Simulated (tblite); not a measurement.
# Molecular dynamics, with input and output: AlF4 (charge −1)

AlF4 (fluoroaluminate), charge −1, computed with GFN2-xTB Langevin dynamics, gas phase (tblite 0.8.0).

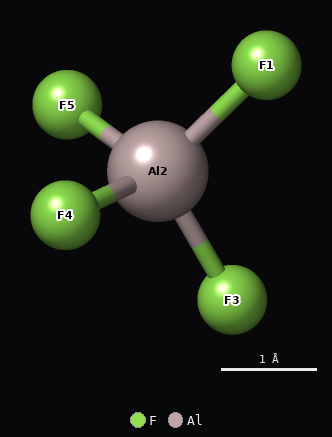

*The starting structure (ball-and-stick view, seen at a tilt; atoms are numbered from 1 in the order of the input). Sticks mark near contacts.*

Bond lengths as drawn: Al–F 1.68 Å.

**Input file**
```
{"job": {"dt": 1.5, "steps": 8000, "equilibration": 400, "friction": 0.005, "h_mass": 4.0, "temperature": 700, "xc": "GFN2-xTB", "basis": "xTB", "kind": "md"}, "charge": -1, "multiplicity": 1}
F      1.324896     0.702920    -0.792550
Al     0.006885     0.002288    -0.013802
F      0.548138    -0.912560     1.291776
F     -1.026736     1.211083     0.538343
F     -0.818695    -0.992321    -1.092508
```

The first line tells a small driver script what to run in tblite; the rest is the geometry in Å.

Launched with:
```bash
OMP_NUM_THREADS=1 python <driver script> task.json out
```

**The program's output**
```
t/fs     T/K   E - E0/eV
     0.0    452.5     0.0000
   525.0    673.5     0.1464
  1050.0    756.7     0.2037
  1575.0   1022.8     0.3750
  2100.0    892.6     0.3252
  2625.0    374.7     0.2771
  3150.0    602.7     0.3519
  3675.0   1302.3     0.2428
  4200.0   1054.8     0.2546
  4725.0    670.9     0.5402
  5250.0    415.7     0.1685
  5775.0    712.9     0.1354
  6300.0    370.1     0.1890
  6825.0    790.2     0.4317
  7350.0    208.0     0.3027
  7875.0    476.9     0.0777
  8400.0    975.5     0.1849
  8925.0    910.3     0.3032
  9450.0    715.2     0.6322
  9975.0    940.7     0.2233
 10500.0    903.7     0.1901
 11025.0   1060.1     0.2557
 11550.0    483.2     0.2041
 12075.0   1254.6     0.6063
 12600.0    979.3     0.1632
```

**Trajectory as extended XYZ (Å, eV, eV/Å), 19 of the 25 frames kept, from step=0 to step=8400**
```
5
Properties=species:S:1:pos:R:3:forces:R:3 step=0 time_fs=0.0 energy=-560.59736 temperature=452.5
F     1.3249    0.7029   -0.7925    0.0000   0.0000   0.0000
Al    0.0069    0.0023   -0.0138    0.0000   0.0000   0.0000
F     0.5481   -0.9126    1.2918    0.0000   0.0000   0.0000
F    -1.0267    1.2111    0.5383    0.0000   0.0000   0.0000
F    -0.8187   -0.9923   -1.0925    0.0000   0.0000   0.0000
5
Properties=species:S:1:pos:R:3:forces:R:3 step=350 time_fs=525.0 energy=-560.45099 temperature=673.5
F     2.7556   -0.7483   -0.0319   -0.9850  -0.2790   0.5060
Al    1.1881   -1.2408    0.5724    0.4590  -0.5890   0.2100
F     1.1403   -2.0689    2.0834    0.4280   0.1810  -0.5540
F     0.1175   -0.0175    0.9123   -0.0990   0.6290  -0.1260
F     0.4814   -2.2502   -0.5825    0.1980   0.0580  -0.0350
5
Properties=species:S:1:pos:R:3:forces:R:3 step=1050 time_fs=1575.0 energy=-560.22236 temperature=1022.8
F    -0.4921   -2.2046    1.0629    0.5260   1.1300  -0.3430
Al    0.0287   -0.5810    0.6549   -0.6700   1.1970  -0.0480
F    -1.2531    0.2182   -0.3676    1.2100  -0.9160   0.9110
F     0.1351    0.4501    2.1111   -0.0360  -1.0190  -1.1180
F     1.5493   -0.3917   -0.1956   -1.0300  -0.3920   0.5970
5
Properties=species:S:1:pos:R:3:forces:R:3 step=1400 time_fs=2100.0 energy=-560.27220 temperature=892.6
F    -1.3732   -0.6152    2.6777    0.1040  -0.2160  -0.0520
Al   -0.1681    0.4405    2.1887    0.9350  -0.3710  -0.7090
F    -0.7085    1.5911    1.1541   -0.8350   0.4790  -1.0150
F     0.4433    1.4096    3.3387    0.3820   0.6370   1.7030
F     1.3118   -0.0867    1.4935   -0.5860  -0.5290   0.0730
5
Properties=species:S:1:pos:R:3:forces:R:3 step=1750 time_fs=2625.0 energy=-560.32027 temperature=374.7
F    -0.4509   -0.2534    4.6244   -0.1490   0.4410   1.0820
Al   -0.8843   -0.1046    3.0458    0.8660   1.2570  -1.6370
F    -2.4558    0.2225    2.5673   -0.2160  -0.1100   0.3020
F    -0.0126    1.1390    2.1128   -0.5510  -0.7130   0.8410
F    -0.2569   -1.5515    2.5632    0.0500  -0.8740  -0.5880
5
Properties=species:S:1:pos:R:3:forces:R:3 step=2450 time_fs=3675.0 energy=-560.35452 temperature=1302.3
F    -0.7179   -0.5502    5.3811    0.0150  -0.2980  -1.2670
Al   -0.5542   -0.9893    3.6429   -0.5000   1.3420   2.2790
F    -1.9746   -1.7751    3.3152   -0.2620  -0.3210  -0.3740
F    -0.2841    0.4063    2.7721   -0.2210   0.2500  -0.3740
F     0.8856   -1.7456    3.5940    0.9680  -0.9730  -0.2650
5
Properties=species:S:1:pos:R:3:forces:R:3 step=2800 time_fs=4200.0 energy=-560.34278 temperature=1054.8
F    -0.2245   -0.8336    3.4135   -1.0900   0.1120   0.3800
Al   -1.9300   -0.8011    3.7840   -0.8520  -0.8460  -1.2920
F    -2.4107    0.2140    5.0500    0.3630  -0.2150  -0.1500
F    -2.9052   -0.2987    2.3751    0.9280  -0.2170   1.0100
F    -2.5387   -2.4506    4.0119    0.6510   1.1650   0.0520
5
Properties=species:S:1:pos:R:3:forces:R:3 step=3150 time_fs=4725.0 energy=-560.05718 temperature=670.9
F    -1.5007   -3.5874    4.0606   -1.2160   0.3220  -0.8170
Al   -3.0106   -2.7984    3.5388    0.6040   0.6590   2.2640
F    -2.6280   -1.4796    2.5527    0.4510   0.0320   0.1580
F    -4.4071   -3.1555    2.7253   -0.4140  -0.9100  -0.3970
F    -3.6922   -2.5584    5.1891    0.5740  -0.1040  -1.2080
5
Properties=species:S:1:pos:R:3:forces:R:3 step=3850 time_fs=5775.0 energy=-560.46196 temperature=712.9
F    -3.9857   -6.4089    4.6155   -0.2940  -0.0740   0.1140
Al   -3.5952   -4.9448    3.9035   -0.7220   0.3960  -0.7230
F    -2.5112   -5.4241    2.6860   -0.2760   0.2810   0.0160
F    -5.0055   -3.9930    3.3555    1.1150  -0.8830   0.3320
F    -2.8129   -3.9692    4.9977    0.1770   0.2800   0.2610
5
Properties=species:S:1:pos:R:3:forces:R:3 step=4200 time_fs=6300.0 energy=-560.40840 temperature=370.1
F    -4.4827   -5.2521    3.6853    1.2480   0.1740  -0.0590
Al   -2.7269   -5.0943    3.7038   -0.5830   1.5030   0.1040
F    -2.0562   -6.5235    4.1544    0.1940  -0.7750   0.4760
F    -1.9273   -4.7961    2.2332   -0.4180   0.0800   0.0940
F    -2.2801   -3.7304    4.7346   -0.4410  -0.9820  -0.6160
5
Properties=species:S:1:pos:R:3:forces:R:3 step=4550 time_fs=6825.0 energy=-560.16562 temperature=790.2
F    -2.9816   -5.1481    1.4780   -0.4840   0.0230   1.0070
Al   -3.1734   -5.2271    3.2145    1.2860   0.4370  -0.1840
F    -4.5533   -6.1200    3.7202    0.7380   0.1150  -0.2870
F    -1.4246   -5.7436    3.4883   -1.8300   0.3240   0.1060
F    -3.4711   -3.7322    4.0863    0.2900  -0.9000  -0.6420
5
Properties=species:S:1:pos:R:3:forces:R:3 step=5250 time_fs=7875.0 energy=-560.51965 temperature=476.9
F    -5.2345   -4.5504    1.2905    0.0660   0.0670  -0.0070
Al   -4.0264   -4.7110    2.4551   -0.2360  -1.5110  -0.5990
F    -4.5556   -4.1275    3.8834   -0.4720   0.4600   1.0410
F    -3.6265   -6.3702    2.6126   -0.2060   0.3580  -0.0460
F    -2.6165   -3.9744    2.0717    0.8480   0.6260  -0.3890
5
Properties=species:S:1:pos:R:3:forces:R:3 step=5600 time_fs=8400.0 energy=-560.41243 temperature=975.5
F    -4.0089   -6.5996   -0.3942   -0.0160   0.1530  -0.0540
Al   -4.0115   -5.8906    1.1458   -0.1690  -1.4230  -0.9950
F    -3.0447   -4.5928    1.1625    0.5760   1.6280  -0.0540
F    -5.6118   -5.8183    1.5351   -0.6890   0.3590   0.3270
F    -3.1862   -6.8988    2.1508    0.2980  -0.7170   0.7760
5
Properties=species:S:1:pos:R:3:forces:R:3 step=5950 time_fs=8925.0 energy=-560.29414 temperature=910.3
F    -5.6676   -8.4967   -0.1531   -0.2150  -2.1010  -0.4970
Al   -5.2985   -6.9966    0.2491   -0.9110   3.0130   0.7990
F    -3.8357   -6.4214   -0.3869   -0.3190  -0.1380  -0.0320
F    -6.8104   -6.1328   -0.3180    1.4930  -0.5740   0.4500
F    -5.1657   -6.7214    1.9501   -0.0480  -0.2000  -0.7190
5
Properties=species:S:1:pos:R:3:forces:R:3 step=6650 time_fs=9975.0 energy=-560.37409 temperature=940.7
F    -6.1187  -12.0842   -1.7298    0.3980   0.0860   0.0960
Al   -5.9805  -11.3954   -0.1764   -0.5220  -0.3970  -1.0050
F    -6.2049  -12.7990    0.7730    0.4350   0.6080   0.1730
F    -4.6453  -10.3316   -0.1144   -0.2800  -0.5420   0.3130
F    -7.3745  -10.4594   -0.1348   -0.0310   0.2450   0.4230
5
Properties=species:S:1:pos:R:3:forces:R:3 step=7000 time_fs=10500.0 energy=-560.40730 temperature=903.7
F    -4.7559  -12.9127   -3.5419    0.3070  -0.3650  -1.9160
Al   -5.0600  -12.5081   -2.0080   -0.6020   0.0310   0.1460
F    -4.4286  -13.7692   -1.1803    0.4510  -0.7200   1.0040
F    -4.3304  -11.0551   -1.7810    0.3300   0.8710   0.4640
F    -6.7132  -12.4726   -1.8307   -0.4850   0.1820   0.3020
5
Properties=species:S:1:pos:R:3:forces:R:3 step=7350 time_fs=11025.0 energy=-560.34167 temperature=1060.1
F    -3.0799  -14.2162   -3.9412   -0.2230  -0.3400   0.3470
Al   -4.4318  -14.2366   -2.9101   -0.6280   1.4330  -0.3870
F    -5.0245  -12.5368   -3.2028    0.3870  -1.5300   0.4920
F    -5.6903  -15.2889   -3.4654    0.7470   0.4110   0.4390
F    -3.9957  -14.4966   -1.2573   -0.2820   0.0260  -0.8910
5
Properties=species:S:1:pos:R:3:forces:R:3 step=8050 time_fs=12075.0 energy=-559.99105 temperature=1254.6
F    -2.2828  -14.6054   -7.0461   -0.0770   0.1230   1.3410
Al   -2.4972  -15.0554   -5.3366    0.0510  -1.3780  -2.1210
F    -2.3653  -16.8643   -5.6757    0.0090   1.6280   0.8720
F    -1.1844  -14.3437   -4.4213   -1.1850  -0.5040  -0.3780
F    -4.1999  -14.8462   -5.0244    1.2020   0.1310   0.2860
5
Properties=species:S:1:pos:R:3:forces:R:3 step=8400 time_fs=12600.0 energy=-560.43413 temperature=979.3
F    -3.5106  -16.1922   -7.0200    0.4250   0.6380   0.4890
Al   -2.6047  -15.3016   -5.8185    0.7190  -1.0880  -2.0340
F    -1.2207  -16.2519   -5.5069   -0.0990   0.4050  -0.1170
F    -2.2049  -13.7711   -6.4328   -0.1360  -0.2620   0.2760
F    -3.4695  -15.4172   -4.4594   -0.9090   0.3070   1.3860
```

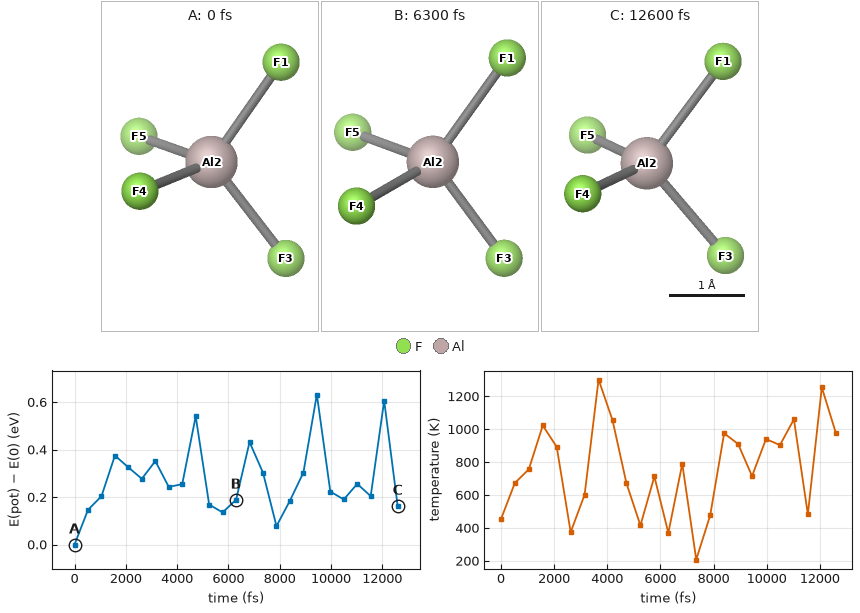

*Frames of the molecular dynamics (ball-and-stick, seen at a tilt) above the curves, on which the letters mark them.*

The trajectory kept here has 25 frames over 12600 fs. The temperature starts at 452 K, ranges from 208 to 1302 K and averages 774 K over the second half. The potential energy ends 0.163 eV above its first value. After an unweighted best fit of the last frame on the first, the root-mean-square displacement is 0.09 Å.

**Key numbers**

```tsv
quantity	value
outcome	finished
mean temperature over the second half	774 K
trajectory	25 frames kept, 12600 fs
hardware	1 CPU thread, shared host
wall time	34 s
peak memory	0.41 GiB
```

Hardware used: one thread of Arm Neoverse N1. The machine was shared with other jobs.
